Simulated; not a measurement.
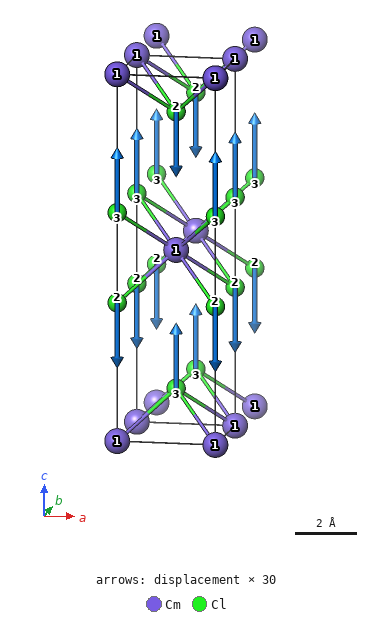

This is a relaxation of crystalline CmCl2 (built on the MoSi2 type) (coarse preliminary run). The starting structure is drawn; blue arrows show the displacements (the part carried along by the change of the cell is left out), magnified 30 times.

Style: ball-and-stick. Shown: the conventional cell (2 times the calculation's cell), repeated 1 × 2 × 1 with one cell outlined, slightly off an axis. Lengths and directions refer to the drawn axes.

Case: volume 23.084 Å^3/atom.

These are results of DFT LDA, scalar-relativistic, plane waves, PAW, not measurements. Settings: plane-wave cutoff 420 eV; k-point mesh 6 × 6 × 6; occupations gaussian; smearing width 0.05 eV; collinear spin; cell relaxed at fixed volume; force threshold 0.04 eV/Å; at most 40 steps.

Q: Which element moves most?

A: Chlorine: up to 0.075 Å, against 0.000 Å for curium.

Q: What did the optimiser do to the structure, and how much energy did it gain?

A: After 3 accepted moves (4 points after the start) the energy has fallen by 34.5 meV per cell of the calculation. The largest force component goes from 0.38 to 0.0037 eV/Å. The pressure goes from 2.11 to −1.00 GPa. The SCF was repeated once at an unchanged geometry on a basis and grid sized afresh for the cell, which shifted the energy by 0.1 meV per cell of the calculation at most. The largest moves relative to the cell, 0.075 Å, are those of Cl2 and Cl3. Cl2 goes along −c. Cm stays in place. The drawn cell changes at constant volume: a = b 3.335 → 3.389 Å (+1.6 %), c 12.453 → 12.056 Å (−3.2 %). Near-neighbour distances that change, for instance: Cm1–Cm1 3.335 → 3.389 Å, Cm1–Cl2 2.811 → 2.857 Å. The space group stays I4/mmm (No. 139). The run may lie on a higher electronic state than the lowest, so the end point isn't shown to be the ground-state structure. The run took 15 s on 4 threads of Arm Neoverse N1, with other jobs on the host, peak memory 0.42 GiB.
